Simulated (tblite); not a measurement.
## C$_{12}$H$_{20}$Si: geometry relaxation

System: C$_{12}$H$_{20}$Si.
Method: GFN2-xTB geometry optimisation, gas phase (tblite 0.8.0).

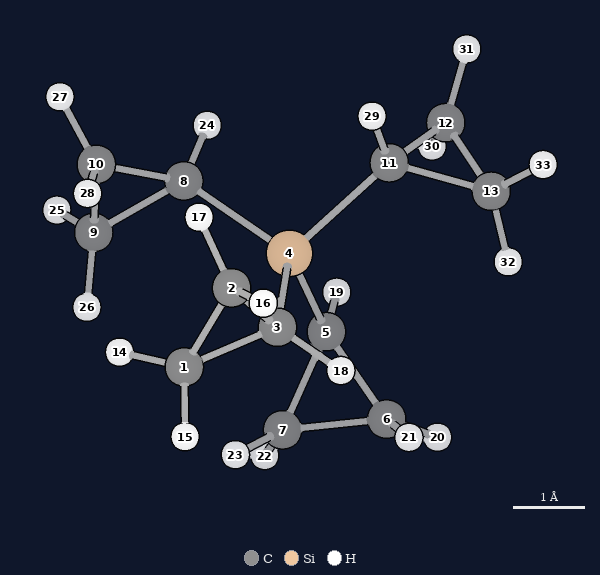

Fig. 1: The input geometry (ball-and-stick view, seen at a tilt; atoms are numbered from 1 in the order of the input).

Input
```
{"job": {"xc": "GFN2-xTB", "basis": "xTB", "kind": "relax"}, "charge": 0, "multiplicity": 1}
C      0.295200     2.012900    -1.884600
C     -0.525100     2.690200    -0.811800
C     -0.648100     1.204500    -1.040200
Si    -0.067700    -0.021200     0.247500
C     -0.026500    -1.794900    -0.497500
C     -1.006800    -2.174600    -1.586700
C      0.446200    -1.943000    -1.931800
C      1.629000     0.220600     1.082000
C      2.863400     0.226200     0.217600
C      2.437300     1.465100     0.969200
C     -1.369200     0.027900     1.671900
C     -1.563500    -1.188900     2.541400
C     -2.628200    -0.786900     1.560400
H      1.361000     1.931800    -1.753100
H      0.001300     2.217300    -2.912400
H     -1.344000     3.327400    -1.097200
H     -0.005600     3.053500     0.082500
H     -1.584400     0.880600    -1.507000
H      0.269800    -2.548100     0.215100
H     -1.363100    -3.194000    -1.589200
H     -1.730400    -1.449900    -1.944800
H      1.049800    -2.811200    -2.168100
H      0.695400    -1.064700    -2.510100
H      1.681800    -0.343900     2.008100
H      3.731400    -0.304800     0.577600
H      2.762900     0.232900    -0.858300
H      3.038400     1.761400     1.825900
H      2.101300     2.315300     0.391500
H     -1.431500     1.006100     2.136700
H     -1.001800    -2.095000     2.350600
H     -1.760300    -1.026900     3.593200
H     -2.781200    -1.430400     0.694700
H     -3.543800    -0.363400     1.939100
```

The first line tells a small driver script what to run in tblite; the rest is the geometry in Å.

Hardware: 1 CPU thread, shared host.

Run as:
```bash
OMP_NUM_THREADS=1 python <driver script> task.json out
```

The program's output
```
step      E/eV     max force
  0   -1020.26299    1.259
  1   -1020.34519    0.488
  2   -1020.37342    0.393
  3   -1020.38779    0.210
  4   -1020.39482    0.154
  5   -1020.39899    0.132
  6   -1020.40221    0.119
  7   -1020.40412    0.086
  8   -1020.40533    0.065
  9   -1020.40615    0.046
 10   -1020.40663    0.031
 11   -1020.40663    0.031
 12   -1020.40679    0.026
 13   -1020.40704    0.027
 14   -1020.40714    0.023
 15   -1020.40725    0.017
 16   -1020.40733    0.021
 17   -1020.40747    0.035
 18   -1020.40762    0.032
 19   -1020.40776    0.030
 20   -1020.40789    0.024
 21   -1020.40800    0.031
 22   -1020.40809    0.028
 23   -1020.40814    0.014
 24   -1020.40818    0.011
 25   -1020.40822    0.015
 26   -1020.40827    0.022
 27   -1020.40835    0.022
 28   -1020.40842    0.023
 29   -1020.40848    0.015
 30   -1020.40851    0.012
 31   -1020.40853    0.012
 32   -1020.40857    0.020
 33   -1020.40864    0.030
 34   -1020.40874    0.033
 35   -1020.40883    0.022
 36   -1020.40889    0.014
 37   -1020.40893    0.012
 38   -1020.40898    0.022
 39   -1020.40905    0.027
 40   -1020.40914    0.022
 41   -1020.40922    0.018
 42   -1020.40928    0.018
 43   -1020.40937    0.026
 44   -1020.40949    0.034
 45   -1020.40964    0.029
 46   -1020.40978    0.024
 47   -1020.40992    0.026
 48   -1020.41010    0.033
 49   -1020.41032    0.043
 50   -1020.41052    0.031
 51   -1020.41063    0.015
 52   -1020.41068    0.012
 53   -1020.41072    0.017
 54   -1020.41078    0.020
 55   -1020.41083    0.014
 56   -1020.41088    0.015
 57   -1020.41092    0.011
 58   -1020.41095    0.014
 59   -1020.41100    0.013
 60   -1020.41104    0.017
 61   -1020.41109    0.019
 62   -1020.41115    0.016
 63   -1020.41124    0.022
 64   -1020.41133    0.021
 65   -1020.41143    0.019
 66   -1020.41153    0.019
 67   -1020.41161    0.020
 68   -1020.41168    0.016
 69   -1020.41174    0.011
 70   -1020.41178    0.012
 71   -1020.41182    0.014
 72   -1020.41187    0.016
 73   -1020.41194    0.018
 74   -1020.41201    0.016
 75   -1020.41205    0.013
 76   -1020.41209    0.012
 77   -1020.41211    0.011
 78   -1020.41217    0.014
 79   -1020.41223    0.017
 80   -1020.41230    0.015
 81   -1020.41235    0.012
 82   -1020.41239    0.010
 83   -1020.41241    0.010
 84   -1020.41244    0.009
 85   -1020.41245    0.005
 86   -1020.41246    0.004
 87   -1020.41246    0.004
 88   -1020.41247    0.006
 89   -1020.41248    0.007
 90   -1020.41248    0.005
 91   -1020.41249    0.004
 92   -1020.41249    0.005
 93   -1020.41250    0.006
 94   -1020.41251    0.008
 95   -1020.41253    0.008
 96   -1020.41254    0.008
 97   -1020.41256    0.011
 98   -1020.41259    0.012
 99   -1020.41261    0.012
100   -1020.41263    0.007
101   -1020.41264    0.006
102   -1020.41265    0.007
103   -1020.41267    0.010
104   -1020.41268    0.008
105   -1020.41269    0.006
106   -1020.41270    0.005
107   -1020.41270    0.005
108   -1020.41271    0.005
109   -1020.41271    0.004
```

Trajectory as extended XYZ (Å, eV, eV/Å), 3 of the 12 frames kept, from step=0 to step=109
```
33
Properties=species:S:1:pos:R:3:forces:R:3 step=0 energy=-1020.26299
C     0.2952    2.0129   -1.8846   -0.7090   0.4650  -0.0440
C    -0.5251    2.6902   -0.8118    0.6160  -0.2020   0.1110
C    -0.6481    1.2045   -1.0402   -0.1650   0.2180  -0.1260
Si   -0.0677   -0.0212    0.2475   -0.2170  -0.7900   0.8240
C    -0.0265   -1.7949   -0.4975   -0.1620   1.1140  -0.5630
C    -1.0068   -2.1746   -1.5867    0.7180   0.0510   0.0950
C     0.4462   -1.9430   -1.9318   -0.5160  -0.4180   0.4310
C     1.6290    0.2206    1.0820   -0.6200  -0.2910  -0.5720
C     2.8634    0.2262    0.2176   -0.0370   0.4440   0.4550
C     2.4373    1.4651    0.9692    0.6700  -0.0530  -0.0030
C    -1.3692    0.0279    1.6719    0.5750  -0.3590  -0.7080
C    -1.5635   -1.1889    2.5414   -0.2860   0.3060  -0.0400
C    -2.6282   -0.7869    1.5604    0.2190  -0.1930   0.0400
H     1.3610    1.9318   -1.7531   -0.0360  -0.0910   0.0570
H     0.0013    2.2173   -2.9124    0.1260  -0.0940   0.1730
H    -1.3440    3.3274   -1.0972   -0.0610   0.0340  -0.1260
H    -0.0056    3.0535    0.0825   -0.2600  -0.2640  -0.3900
H    -1.5844    0.8806   -1.5070    0.3250   0.2680  -0.0550
H     0.2698   -2.5481    0.2151   -0.0210  -0.2510  -0.1770
H    -1.3631   -3.1940   -1.5892   -0.0610   0.0120  -0.0610
H    -1.7304   -1.4499   -1.9448    0.1410  -0.1440   0.1970
H     1.0498   -2.8112   -2.1681   -0.0530   0.1070  -0.0370
H     0.6954   -1.0647   -2.5101   -0.0120  -0.0340   0.1540
H     1.6818   -0.3439    2.0081    0.2480   0.1980   0.0100
H     3.7314   -0.3048    0.5776    0.0370  -0.0050  -0.0690
H     2.7629    0.2329   -0.8583   -0.0430  -0.1030   0.1090
H     3.0384    1.7614    1.8259   -0.1100  -0.0600  -0.1400
H     2.1013    2.3153    0.3915   -0.1420  -0.1680   0.1130
H    -1.4315    1.0061    2.1367   -0.2260  -0.1950   0.1810
H    -1.0018   -2.0950    2.3506   -0.0140   0.2260  -0.0720
H    -1.7603   -1.0269    3.5932    0.0030  -0.0260  -0.0400
H    -2.7812   -1.4304    0.6947    0.1460   0.2890   0.2000
H    -3.5438   -0.3634    1.9391   -0.0720   0.0130   0.0700
33
Properties=species:S:1:pos:R:3:forces:R:3 step=59 energy=-1020.41100
C     0.2829    2.0017   -1.9052    0.0030  -0.0050   0.0000
C    -0.5199    2.6931   -0.8548    0.0060   0.0080  -0.0010
C    -0.6481    1.2065   -1.0349   -0.0010  -0.0010   0.0030
Si   -0.0699   -0.0306    0.2781   -0.0020  -0.0110   0.0060
C    -0.0034   -1.7403   -0.5396    0.0030   0.0040   0.0040
C    -1.0194   -2.1713   -1.5603    0.0000  -0.0010   0.0070
C     0.3803   -1.8855   -1.9872   -0.0020  -0.0020   0.0020
C     1.6243    0.2113    1.0963   -0.0060  -0.0040  -0.0060
C     2.8958    0.2048    0.2920    0.0000   0.0020  -0.0020
C     2.4652    1.4518    0.9867   -0.0090   0.0030   0.0030
C    -1.3606    0.0138    1.6627    0.0020   0.0010  -0.0070
C    -1.5594   -1.1777    2.5563    0.0010   0.0010   0.0010
C    -2.6100   -0.8151    1.5623    0.0000   0.0000   0.0010
H     1.3463    1.8990   -1.7578    0.0080  -0.0050   0.0030
H     0.0100    2.1530   -2.9400    0.0020   0.0030  -0.0020
H    -1.3430    3.3183   -1.1678   -0.0020   0.0120   0.0010
H    -0.0131    3.0622    0.0231    0.0020   0.0030   0.0090
H    -1.5647    0.9039   -1.5308   -0.0040   0.0020   0.0010
H     0.3542   -2.5388    0.1007    0.0030   0.0030   0.0040
H    -1.3544   -3.1983   -1.5453   -0.0010  -0.0030  -0.0040
H    -1.7909   -1.4732   -1.8472   -0.0010  -0.0040   0.0000
H     1.0126   -2.7138   -2.2708    0.0010   0.0000  -0.0040
H     0.5607   -0.9871   -2.5573   -0.0020  -0.0040  -0.0030
H     1.7031   -0.2889    2.0563   -0.0080   0.0080   0.0010
H     3.7476   -0.3340    0.6792    0.0070  -0.0010   0.0020
H     2.8174    0.1631   -0.7835   -0.0020  -0.0020  -0.0090
H     3.0174    1.7683    1.8598    0.0030   0.0000   0.0040
H     2.1084    2.2759    0.3912   -0.0050   0.0030  -0.0080
H    -1.4910    0.9722    2.1523    0.0010   0.0020  -0.0060
H    -0.9674   -2.0602    2.3702    0.0020  -0.0020  -0.0060
H    -1.7614   -1.0065    3.6033    0.0020  -0.0040   0.0070
H    -2.7302   -1.4511    0.6995    0.0020  -0.0020   0.0010
H    -3.5364   -0.3946    1.9245   -0.0060  -0.0030  -0.0010
33
Properties=species:S:1:pos:R:3:forces:R:3 step=109 energy=-1020.41271
C     0.3042    1.9988   -1.9132    0.0010   0.0000   0.0000
C    -0.4749    2.7157   -0.8620   -0.0020  -0.0020   0.0020
C    -0.6465    1.2326   -1.0378    0.0010  -0.0010   0.0000
Si   -0.0813   -0.0163    0.2697   -0.0030   0.0020   0.0000
C     0.0087   -1.7234   -0.5515    0.0010   0.0040   0.0010
C    -1.0365   -2.1889   -1.5266    0.0000   0.0010   0.0030
C     0.3348   -1.8646   -2.0134    0.0010   0.0000   0.0000
C     1.6015    0.2348    1.1090   -0.0030   0.0000  -0.0010
C     2.8871    0.1887    0.3280   -0.0010  -0.0010   0.0010
C     2.4605    1.4608    0.9785    0.0000  -0.0010  -0.0010
C    -1.3822    0.0046    1.6454    0.0010   0.0010   0.0010
C    -1.5392   -1.1852    2.5500    0.0010   0.0000   0.0000
C    -2.6049   -0.8642    1.5578    0.0020  -0.0020   0.0000
H     1.3646    1.8635   -1.7685    0.0020  -0.0020  -0.0010
H     0.0336    2.1576   -2.9474    0.0000  -0.0010   0.0000
H    -1.2801    3.3644   -1.1749    0.0000   0.0010   0.0010
H     0.0433    3.0725    0.0147   -0.0010   0.0000   0.0010
H    -1.5734    0.9525   -1.5280    0.0010   0.0000   0.0020
H     0.4173   -2.5073    0.0765    0.0000   0.0000  -0.0020
H    -1.3407   -3.2252   -1.4950   -0.0020   0.0000  -0.0010
H    -1.8391   -1.5142   -1.7830    0.0000   0.0020  -0.0010
H     0.9784   -2.6758   -2.3202    0.0020  -0.0010  -0.0020
H     0.4644   -0.9649   -2.5950    0.0020   0.0010   0.0000
H     1.6568   -0.2354    2.0857   -0.0010   0.0010   0.0000
H     3.7256   -0.3485    0.7460    0.0010  -0.0010  -0.0020
H     2.8265    0.1171   -0.7474   -0.0020  -0.0030   0.0010
H     3.0017    1.7945    1.8523   -0.0020   0.0020  -0.0010
H     2.1274    2.2717    0.3519    0.0000   0.0000   0.0010
H    -1.5419    0.9632    2.1259    0.0020   0.0020   0.0000
H    -0.9203   -2.0494    2.3649    0.0000  -0.0010   0.0020
H    -1.7403   -1.0149    3.5974   -0.0020   0.0020   0.0000
H    -2.7088   -1.5125    0.7021    0.0010  -0.0010  -0.0010
H    -3.5431   -0.4702    1.9200    0.0020   0.0000   0.0000
```

Summary

| quantity | value |
| --- | --- |
| outcome | converged |
| total energy | −1020.4127 eV |
| wall time | 2.6 s |
| peak memory | 0.18 GiB |

Hardware used: one thread of Arm Neoverse N1. The machine was shared with other jobs.
